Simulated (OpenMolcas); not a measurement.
Excited-state calculation, with input and output: SiH3 (part 1 of 2)

The run: excited-state calculation of SiH3, multiplicity 2. Method and program: NEVPT2/6-31G (OpenMolcas 26.06).

The geometry comes from this level: PBE0-D4/def2-TZVP.

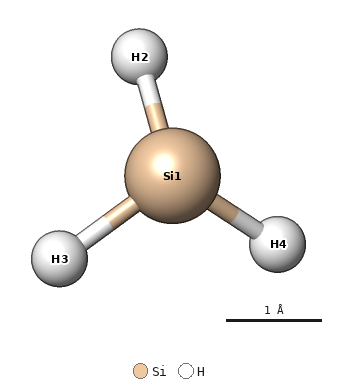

*The structure (ball-and-stick view, seen at a tilt; atoms are numbered from 1 in the order of the input).*

Bond lengths as drawn: H–Si 1.49 Å.

**The input**
```
* H3Si NEVPT2

&GATEWAY
  Coord
  4
  angstrom
  Si       0.293780      -0.026900      -0.164030
  H        0.559150       0.665300       1.123900
  H       -0.224040      -1.401650       0.060130
  H       -0.628890       0.763250      -1.019990
  Basis
  6-31G
  Group
  NoSym

&SEWARD

&RASSCF
  FileOrb
  $CurrDir/step2.RasOrb
  Spin
  2
  Nactel
  3 0 0
  Inactive
  7
  Ras2
  3
  CIRoot
  2 2 1
  OrbListing
  Nothing
  OrbAppear
  Compact

&CASPT2
  SC-NEVPT2
  Multistate
  all
```

Run on 1 thread of Arm Neoverse V2, 24 GiB of memory available, shared host.

Launch command:
```bash
export MOLCAS_MEM=1860
pymolcas step6.input > step6.log
```

**Output**
```
--- Start Module: gateway ---

                                              &GATEWAY

                       available to each process: 1.9 GB of memory, 1 thread

++    Symmetry information:
      ---------------------

                    Character Table for C1

                             E
                    a        1  x, y, xy, Rz, z, xz, Ry, yz, Rx, I
--

++    Basis set information:
      ----------------------

      Basis set label: SI.6-31G.........

      Electronic valence basis set:
      ------------------
      Associated Effective Charge  14.000000 au
      Associated Actual Charge     14.000000 au
      Nuclear Model: Point charge

      Shell  nPrim  nBasis  Cartesian Spherical Contaminant
         s      16       4        X
         p      10       3        X

      Basis set label: H.6-31G.........

      Electronic valence basis set:
      ------------------
      Associated Effective Charge   1.000000 au
      Associated Actual Charge      1.000000 au
      Nuclear Model: Point charge

      Shell  nPrim  nBasis  Cartesian Spherical Contaminant
         s       4       2        X
--

++    Molecular structure info:
      -------------------------

                    ************************************************
                    **** Cartesian Coordinates / bohr, angstrom ****
                    ************************************************

     Center  Label                x              y              z                     x              y              z
        1      SI1              0.555164      -0.050834      -0.309972              0.293780      -0.026900      -0.164030
        2      H2               1.056640       1.257235       2.123863              0.559150       0.665300       1.123900
        3      H3              -0.423374      -2.648735       0.113629             -0.224040      -1.401650       0.060130
        4      H4              -1.188430       1.442333      -1.927502             -0.628890       0.763250      -1.019990

                    ***************************************
                    *    InterNuclear Distances / bohr    *
                    ***************************************

               1 SI1           2 H2            3 H3            4 H4
    1 SI1      0.000000
    2 H2       2.808216        0.000000
    3 H3       2.808214        4.635524        0.000000
    4 H4       2.808215        4.635532        4.635554        0.000000

                    *******************************************
                    *    InterNuclear Distances / angstrom    *
                    *******************************************

               1 SI1           2 H2            3 H3            4 H4
    1 SI1      0.000000
    2 H2       1.486044        0.000000
    3 H3       1.486043        2.453014        0.000000
    4 H4       1.486043        2.453018        2.453030        0.000000

                    **************************************
                    *    Valence Bond Angles / degree    *
                    **************************************
                          Atom centers                 Phi
                      2 H2       1 SI1      3 H3       111.25
                      2 H2       1 SI1      4 H4       111.25
                      3 H3       1 SI1      4 H4       111.25
--

            Nuclear Potential Energy             15.60329600 au

--- Stop Module: gateway /rc=_RC_ALL_IS_WELL_ ---

--- Start Module: seward ---

                                              &SEWARD

                       available to each process: 1.9 GB of memory, 1 thread

               SEWARD will generate:
                  Multipole Moment integrals up to order  2
                  Kinetic Energy integrals
                  Nuclear Attraction integrals (point charge)
                  One-Electron Hamiltonian integrals
                  Velocity integrals
                  Orbital angular momentum around (  0.4830  -0.0442  -0.2697 )
                  Velocity quadrupole around (  0.4830  -0.0442  -0.2697 )
                  Two-Electron Repulsion integrals

                   Integrals are discarded if absolute value <: 1.00E-14
                   Integral cutoff threshold is set to       <: 1.00E-16

            Nuclear Potential Energy             15.60329600 au

      Basis set specifications :
      Symmetry species         a
      Basis functions           19

--- Stop Module: seward /rc=_RC_ALL_IS_WELL_ ---

--- Start Module: rasscf ---

                                              &RASSCF

                       available to each process: 1.9 GB of memory, 1 thread

      Header of the ONEINT file:
      --------------------------

      OrdInt status: non-squared

      Cartesian coordinates in angstrom:
      -----------------------------------------------------
      No.  Label        X            Y            Z
      -----------------------------------------------------
       1   SI1        0.29378000  -0.02690000  -0.16403000
       2   H2         0.55915000   0.66530000   1.12390000
       3   H3        -0.22404000  -1.40165000   0.06013000
       4   H4        -0.62889000   0.76325000  -1.01999000
      -----------------------------------------------------
      Nuclear repulsion energy =   15.60329600

++    Wave function specifications:
      -----------------------------

      Number of closed shell electrons          14
      Number of electrons in active shells       3
      Max number of holes in RAS1 space          0
      Max nr of electrons in RAS3 space          0
      Number of inactive orbitals                7
      Number of active orbitals                  3
      Number of secondary orbitals               9
      Spin quantum number                      0.5
      State symmetry                             1
--

++    Orbital specifications:
      -----------------------

      Symmetry species                           1
                                                 a
      Frozen orbitals                            0
      Inactive orbitals                          7
      Active orbitals                            3
      RAS1 orbitals                              0
      RAS2 orbitals                              3
      RAS3 orbitals                              0
      Secondary orbitals                         9
      Deleted orbitals                           0
      Number of basis functions                 19
--

++    CI expansion specifications:
      ----------------------------

      Number of CSFs                             8
      Number of determinants                     9
      Number of root(s) required                 2
      Root chosen for geometry opt.              2
      CI roots used                              1     2
      weights                                0.500 0.500
      highest root included in the CI            2
      max. size of the explicit Hamiltonian      8
--

++    Optimization specifications:
      ----------------------------

      RASSCF algorithm: Conventional
      Maximum number of macro iterations       200
      Maximum number of SX iterations          100
      Threshold for RASSCF energy            1.000E-08
      Threshold for max MO rotation          1.000E-01
      Threshold for max BLB element          1.000E-04
      Level shift parameter                  5.000E-01
      Make Quasi-Newton update
--

      The MO-coefficients are taken from the file:
      step2.RasOrb
      Title: RASSCF average (pseudo-natural) orbitals

      Total molecular charge    0.00

      ************************************************************************************************************************
      *                                            Wave function control section                                             *
      ************************************************************************************************************************

                                         RASSCF iterations: Energy and convergence statistics
                                         ----------------------------------------------------

          iter iter root      energy       change     param      element    value   shift minimum  type update hh:mm:ss
 Nr of preliminary CI iterations:   1
        1   1    3    0  -290.46320992    0.00E+00   1.14E-05    8  12 1 -2.20E-06   0.32   0.00    SX    NO    0:00:00
        2   1    3    0  -290.46320992   -3.84E-11   6.50E-06    8  12 1 -1.17E-06   0.32   0.00    SX    NO    0:00:00
        3   1    2    0  -290.46320992   -1.02E-11   3.69E-06    8  12 1 -6.47E-07   0.32   0.00    SX    NO    0:00:00
        4   1    2    0  -290.46320992   -3.41E-12   2.18E-06    8  12 1 -3.91E-07   0.32   0.00    SX    NO    0:00:00
      Convergence after  4 iterations
        5   1    2    0  -290.46320992   -8.53E-13   2.18E-06    8  12 1 -2.39E-07   0.32   0.00    SX    NO    0:00:00

      ************************************************************************************************************************
                                                      Wave function printout:
                       occupation of active orbitals, and spin coupling of open shells (u,d: Spin up or down)
      ************************************************************************************************************************

      Note: transformation to natural orbitals
      has been made, which may change the order of the CSFs.

      printout of CI-coefficients larger than  0.05 for root  1
      energy=    -290.577083
      conf/sym  111     Coeff  Weight
             1  2u0   0.86069 0.74078
             2  u20  -0.48662 0.23680
             4  udu  -0.07537 0.00568
             6  uud   0.07377 0.00544
             8  0u2   0.09712 0.00943

      printout of CI-coefficients larger than  0.05 for root  2
      energy=    -290.349336
      conf/sym  111     Coeff  Weight
             1  2u0  -0.47944 0.22986
             2  u20  -0.85967 0.73904
             3  20u   0.06739 0.00454
             4  udu  -0.06187 0.00383
             5  02u  -0.13643 0.01861

      Natural orbitals and occupation numbers for root  1
      sym 1:   1.975884   1.000170   0.023946

      Natural orbitals and occupation numbers for root  2
      sym 1:   1.002346   1.978961   0.018693

      ************************************************************************************************************************
      *                                                    Final results                                                     *
      ************************************************************************************************************************

++    Final optimization conditions:
      ------------------------------

      Average CI energy                            -290.46320992
      RASSCF energy for state  2                   -290.34933639
      Super-CI energy                                -0.00000000
      RASSCF energy change                           -0.00000000
      Max change in MO coefficients               2.672E-06
      Max non-diagonal density matrix element     2.178E-06
      Maximum BLB matrix element                 -2.389E-07
      (orbital pair   8,  12 in symmetry   1)
      Norm of electronic gradient            3.736E-02
--

      Final state energy(ies):
      ------------------------

::    RASSCF root number  1 Total energy:   -290.57708345
::    RASSCF root number  2 Total energy:   -290.34933639
      Von Neumann Entropy (Root   1) =  0.59369

      Mulliken population analysis for root number:  1
      -----------------------------------------------

++    Molecular charges:
      ------------------

      Mulliken charges per centre
      ---------------------------
```

Time and hardware: the OpenMolcas run behind this (4 atoms in its input) needed 1.8 s on one thread of Arm Neoverse V2. The machine was shared with other jobs, which can slow a run.
